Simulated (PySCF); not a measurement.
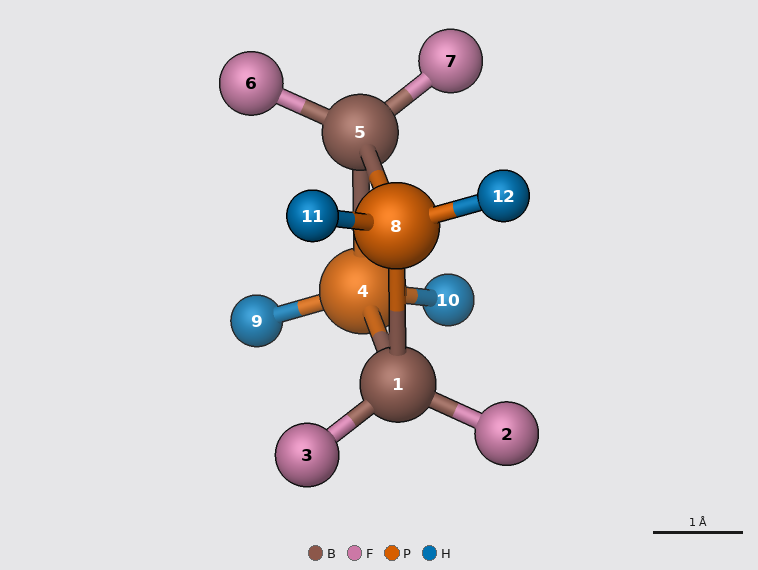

The view is orthographic, and the bar gives the scale. The geometry was computed by an optimisation with PBE0-D3(BJ)/def2-SVP. No frequency run is at hand to confirm it as a minimum.

Give an XYZ file in the frame of the picture: x to the right, y up, z towards the viewer, origin at the mean of the atomic positions.

```xyz
12
B2F4H4P2
B    0.21  -1.43   0.35
F    1.44  -1.99   0.33
F   -0.82  -2.23   0.71
P   -0.19  -0.37  -1.38
B   -0.22   1.43  -0.35
F   -1.45   1.98  -0.33
F    0.81   2.24  -0.71
P    0.19   0.37   1.38
H   -1.39  -0.71  -2.04
H    0.78  -0.47  -2.40
H   -0.76   0.48   2.42
H    1.41   0.71   2.02
```

Timing: the PBE0-D3(BJ)/def2-SVP geometry optimisation behind this (12 atoms in its input) took 5 min on one thread of Intel Xeon at 2.5 GHz, with a peak memory of 0.6 GiB. The host was shared with other jobs, which can slow a run.
